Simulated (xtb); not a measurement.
# C4H4Br+ (SMILES C[c+]1cc1Br): GFN1-xTB

What is the energy change on altering one bond length of C4H4Br+ at GFN1-xTB? 

Program for the calculation: xtb 6.7.1.

## (1) The molecule

C4H4Br+ has 9 atoms, charge +1, and is taken as a singlet. As SMILES, `C[c+]1cc1Br`. Geometry: relaxed at GFN2-xTB.

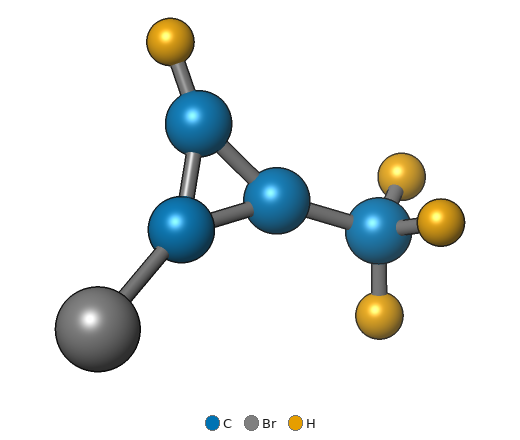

The structure, seen from a chosen angle (carbon blue, bromine grey, hydrogen amber).

## (2) Energy and gradient at GFN1-xTB

input.inp

```
$chrg 1
$spin 0
$end
```

struc.xyz

```xyz
9
start
C     -0.84923    -0.77867    -0.74211
C      0.02712    -0.02140     0.09415
C      0.59720     0.23780     1.32859
C      0.95383     1.03113     0.25186
Br     1.90767     2.39481    -0.42820
H     -1.83472    -0.29627    -0.72932
H     -0.51556    -0.78161    -1.78026
H     -0.98865    -1.79148    -0.36216
H      0.70233     0.00570     2.36745
```

The run is started by

```console
$ xtb struc.xyz --grad --gfn 1 --input input.inp > out.txt
```

The program printed:

```text
* xtb version 6.7.1
   ID    Z sym.   atoms
    1    6 C      1-4
    2   35 Br     5
    3    1 H      6-9

           -------------------------------------------------
          |                Calculation Setup                |
           -------------------------------------------------

          program call               : xtb struc.xyz --grad --gfn 1 --input input.inp
          coordinate file            : struc.xyz
          omp threads                :                     1

           -------------------------------------------------
          |                 G F N 1 - x T B                 |
           -------------------------------------------------

      * Hamiltonian:
        H0-scaling (s, p, d)           1.850000    2.250000    2.000000
        zeta-weighting                 0.000000
      * Dispersion:
        s8                             2.400000
        a1                             0.630000
        a2                             5.000000
        s9                             0.000000
      * Repulsion:
        kExp                           1.500000
        rExp                           1.000000
      * Coulomb:
        alpha                          2.000000
        third order                    atomic
        anisotropic                    false
      * Halogen bond correction:
        rad-scale                      1.300000
        damping                        0.440000

          ...................................................
          :                      SETUP                      :
          :.................................................:
          :  # basis functions                  34          :
          :  # atomic orbitals                  33          :
          :  # shells                           19          :
          :  # electrons                        26          :
          :  # halogen bonds                     0          :
          :  max. iterations                   250          :
          :  Hamiltonian                  GFN1-xTB          :
          :  restarted?                      false          :
          :  GBSA solvation                  false          :
          :  PC potential                    false          :
          :  electronic temp.          300.0000000     K    :
          :  accuracy                    1.0000000          :
          :  -> integral cutoff          0.2500000E+02      :
          :  -> integral neglect         0.1000000E-07      :
          :  -> SCF convergence          0.1000000E-05 Eh   :
          :  -> wf. convergence          0.2000000E-04 e    :
          :  Broyden damping             0.4000000          :
          :  net charge                          1          :
          :  unpaired electrons                  0          :
          ...................................................

 iter      E             dE          RMSdq      gap      omega  full diag
   1    -13.9722887 -0.139723E+02  0.844E+00    4.27       0.0  T
   2    -14.0679726 -0.956838E-01  0.553E+00    2.87       1.0  T
   3    -14.0547376  0.132350E-01  0.271E+00    4.17       1.0  T
   4    -14.1114286 -0.566910E-01  0.242E-01    3.81       1.0  T
   5    -14.1119143 -0.485745E-03  0.874E-02    3.77       1.0  T
   6    -14.1119381 -0.237429E-04  0.207E-02    3.76       1.6  T
   7    -14.1119367  0.138362E-05  0.199E-02    3.77       1.7  T
   8    -14.1119395 -0.276204E-05  0.816E-03    3.76       4.1  T
   9    -14.1119397 -0.218534E-06  0.297E-03    3.76      11.2  T
  10    -14.1119398 -0.122336E-06  0.208E-04    3.76     160.5  T
  11    -14.1119398 -0.253317E-09  0.558E-05    3.76     597.2  T
  12    -14.1119398 -0.219256E-10  0.842E-06    3.76    3956.6  T

   *** convergence criteria satisfied after 12 iterations ***

         #    Occupation            Energy/Eh            Energy/eV
      -------------------------------------------------------------
         1        2.0000           -0.9829768             -26.7482
       ...           ...                  ...                  ...
         7        2.0000           -0.7806084             -21.2414
         8        2.0000           -0.7680685             -20.9002
         9        2.0000           -0.7465323             -20.3142
        10        2.0000           -0.7334935             -19.9594
        11        2.0000           -0.7090822             -19.2951
        12        2.0000           -0.6917707             -18.8240
        13        2.0000           -0.6757303             -18.3876 (HOMO)
        14                         -0.5376034             -14.6289 (LUMO)
        15                         -0.5215797             -14.1929
        16                         -0.4839940             -13.1701
        17                         -0.3749055             -10.2017
        18                         -0.3526056              -9.5949
       ...                                ...                  ...
        33                          0.5036813              13.7059
      -------------------------------------------------------------
                  HL-Gap            0.1381269 Eh            3.7586 eV
             Fermi-level           -0.6066669 Eh          -16.5082 eV

 SCC (total)                   0 d,  0 h,  0 min,  0.005 sec
 SCC setup                      ...        0 min,  0.000 sec (  1.009%)
 Dispersion                     ...        0 min,  0.000 sec (  0.457%)
 classical contributions        ...        0 min,  0.000 sec (  0.204%)
 integral evaluation            ...        0 min,  0.001 sec ( 23.579%)
 iterations                     ...        0 min,  0.002 sec ( 31.198%)
 molecular gradient             ...        0 min,  0.002 sec ( 41.935%)
 printout                       ...        0 min,  0.000 sec (  1.514%)

         :::::::::::::::::::::::::::::::::::::::::::::::::::::
         ::                     SUMMARY                     ::
         :::::::::::::::::::::::::::::::::::::::::::::::::::::
         :: total energy             -13.906006550517 Eh    ::
         :: gradient norm              0.054563703788 Eh/a0 ::
         :: HOMO-LUMO gap              3.758624625721 eV    ::
         ::.................................................::
         :: SCC energy               -14.111939791868 Eh    ::
         :: -> electrostatic           0.127429086514 Eh    ::
         :: repulsion energy           0.209063284696 Eh    ::
         :: dispersion energy         -0.003130043345 Eh    ::
         :: halogen bond corr.         0.000000000000 Eh    ::
         :: add. restraining           0.000000000000 Eh    ::
         :: total charge               1.000000000000 e     ::
         :::::::::::::::::::::::::::::::::::::::::::::::::::::

           -------------------------------------------------
          |                Property Printout                |
           -------------------------------------------------

    * Orbital Energies and Occupations

         #    Occupation            Energy/Eh            Energy/eV
      -------------------------------------------------------------
         1        2.0000           -0.9829768             -26.7482
         2        2.0000           -0.9464608             -25.7545
         3        2.0000           -0.8823852             -24.0109
         4        2.0000           -0.8470236             -23.0487
         5        2.0000           -0.8223021             -22.3760
         6        2.0000           -0.7872335             -21.4217
         7        2.0000           -0.7806084             -21.2414
         8        2.0000           -0.7680685             -20.9002
         9        2.0000           -0.7465323             -20.3142
        10        2.0000           -0.7334935             -19.9594
        11        2.0000           -0.7090822             -19.2951
        12        2.0000           -0.6917707             -18.8240
        13        2.0000           -0.6757303             -18.3876 (HOMO)
        14                         -0.5376034             -14.6289 (LUMO)
        15                         -0.5215797             -14.1929
        16                         -0.4839940             -13.1701
        17                         -0.3749055             -10.2017
        18                         -0.3526056              -9.5949
        19                         -0.3523440              -9.5878
        20                         -0.3381167              -9.2006
        21                         -0.3191782              -8.6853
        22                         -0.2743594              -7.4657
        23                         -0.2654680              -7.2238
        24                         -0.2640711              -7.1857
       ...                                ...                  ...
        33                          0.5036813              13.7059
      -------------------------------------------------------------
                  HL-Gap            0.1381269 Eh            3.7586 eV
             Fermi-level           -0.6066669 Eh          -16.5082 eV

  Mulliken/CM5 charges         n(s)   n(p)   n(d)
     1C    -0.07129 -0.21378   1.010  3.061  0.000
     2C     0.14399  0.12888   1.114  2.742  0.000
     3C     0.08815  0.03642   1.094  2.818  0.000
     4C     0.19773  0.17700   1.088  2.714  0.000
     5Br    0.13210  0.15145   1.932  4.917  0.019
     6H     0.13399  0.18580   0.866  0.000  0.000
     7H     0.11000  0.16223   0.890  0.000  0.000
     8H     0.11172  0.16391   0.888  0.000  0.000
     9H     0.15359  0.20809   0.846  0.000  0.000

Wiberg/Mayer (AO) data.
largest (>0.10) Wiberg bond orders for each atom

 ---------------------------------------------------------------------------
     #   Z sym  total        # sym  WBO       # sym  WBO       # sym  WBO
 ---------------------------------------------------------------------------
     1   6 C    3.972 --     2 C    1.108     7 H    0.950     8 H    0.949
                             6 H    0.898
     2   6 C    3.855 --     3 C    1.367     4 C    1.228     1 C    1.108
     3   6 C    3.874 --     4 C    1.373     2 C    1.367     9 H    0.949
                             5 Br   0.107
     4   6 C    3.872 --     3 C    1.373     2 C    1.228     5 Br   1.197
     5  35 Br   1.410 --     4 C    1.197     3 C    0.107
     6   1 H    0.983 --     1 C    0.898
     7   1 H    0.988 --     1 C    0.950
     8   1 H    0.988 --     1 C    0.949
     9   1 H    0.972 --     3 C    0.949
 ---------------------------------------------------------------------------

Topologies differ in total number of bonds
Writing topology from bond orders to xtbtopo.mol

 dipole moment from electron density (au)
     X       Y       Z
   0.4842   0.5194   0.4952  total (Debye):    2.200

           -------------------------------------------------
          | TOTAL ENERGY              -13.906006550517 Eh   |
          | GRADIENT NORM               0.054563703788 Eh/α |
          | HOMO-LUMO GAP               3.758624625721 eV   |
           -------------------------------------------------

------------------------------------------------------------------------
------------------------------------------------------------------------
 total:
 * wall-time:     0 d,  0 h,  0 min,  0.010 sec
 *  cpu-time:     0 d,  0 h,  0 min,  0.010 sec
 * ratio c/w:     1.000 speedup
 SCF:
 * wall-time:     0 d,  0 h,  0 min,  0.005 sec
 *  cpu-time:     0 d,  0 h,  0 min,  0.005 sec
 * ratio c/w:     1.000 speedup
```

Standard error:

```text
normal termination of xtb
```

Wall time 0.029 s (1 thread of Intel Xeon 6975P-C (Granite Rapids), shared host).

(Continued in part 2 of 2.)
